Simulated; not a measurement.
Run report: Sn₃C₂, single-point calculation

Sn₃C₂ (P6/mmm, 5 atoms in the cell), set up with DFT, PBE, plane waves, PAW.

The structure was made by a generator, so it may or may not be a known phase.

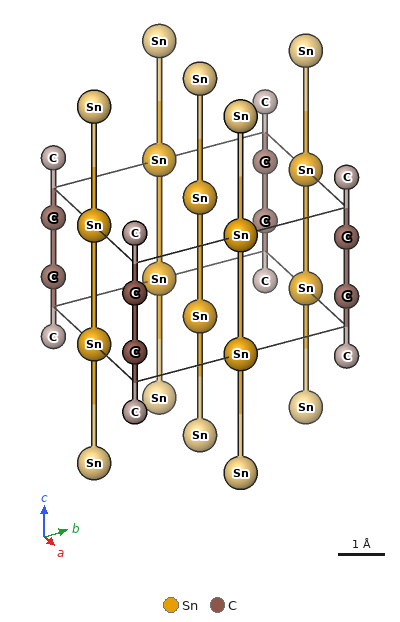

**Figure 1.** The input geometry (ball-and-stick view of the cell of the calculation, seen slightly off an axis; neighbours outside the cell are drawn fainter). An atom can appear more than once, as a periodic image. Near neighbours in the periodic cell (some may lie outside the picture): Sn has 2 Sn at 2.72 Å; C has 2 C at 1.35 to 1.37 Å.

### Input
```yaml
crystal:
  lattice:
    - [6.6777169534, 0.0, 0.0]
    - [-3.3388584767, 5.7830725209, 0.0]
    - [0.0, 0.0, 2.715024491]
  atoms:
    - { symbol: SNx, position: [0.5, 0.0, 0.0] }
    - { symbol: Sn, position: [0.0, 0.5, 0.0] }
    - { symbol: Sn, position: [0.5, 0.5, 0.0] }
    - { symbol: C, position: [0.0, 0.0, 0.2515769648] }
    - { symbol: C, position: [0.0, 0.0, 0.7484230352] }
basis:
  ecutwfc: 420
kpoints:
  mp_grid: { grid: [6, 6, 14] }
hamiltonian:
  xc: pbe
scf:
  occupations: { method: gaussian, width: 0.1 }
  max_iter: 80
output:
  forces: true
  eigenvalues: true
  stress: true
```

Run on 1 thread of AMD EPYC (Zen 3), 189 GiB of memory available, shared host.

Run as:
```bash
dft run input.yaml --threads 1 --pin off --max-ram 2560MiB --backend cpu --events-out ev --progress --plain --runs-dir out
```

### Log
```
Error: YAML parse error: error: line 7 column 17: `SNx` is not an element symbol (H … Og, case-exact)
 --> <input>:7:17
  |
5 |     - [0.0, 0.0, 2.715024491]
6 |   atoms:
7 |     - { symbol: SNx, position: [0.5, 0.0, 0.0] }
  |                 ^ `SNx` is not an element symbol (H … Og, case-exact)
8 |     - { symbol: Sn, position: [0.0, 0.5, 0.0] }
9 |     - { symbol: Sn, position: [0.5, 0.5, 0.0] }
  |
```

### Outcome

```csv
quantity,value
outcome,refused by the program
space group (tolerance 0.01 Å),P6/mmm (191)
```

### Diagnosis

This input holds a deliberate fault: an unknown element (`crystal.atoms[0].symbol`). The program refused the input: “YAML parse error: error: line 7 column 17: `SNx` is not an element symbol (H … Og, case-exact) --> <input>:7:17 | 5 | - [0.0, 0.0, 2.715024491] 6 | atoms: 7 | - { symbol: SNx, position: [0.5, 0.0, 0.0] } | ^ `SNx` is not an element symbol (H … Og, case-exact) 8 | - { symbol: Sn, position: [0.0, 0.5, 0.0] } 9 | - { …”

Cost: the run behind this (5 atoms in its input) lasted 0.07 s of wall time on one thread of AMD EPYC (Zen 3). The machine was shared with other jobs. The program was a development build.
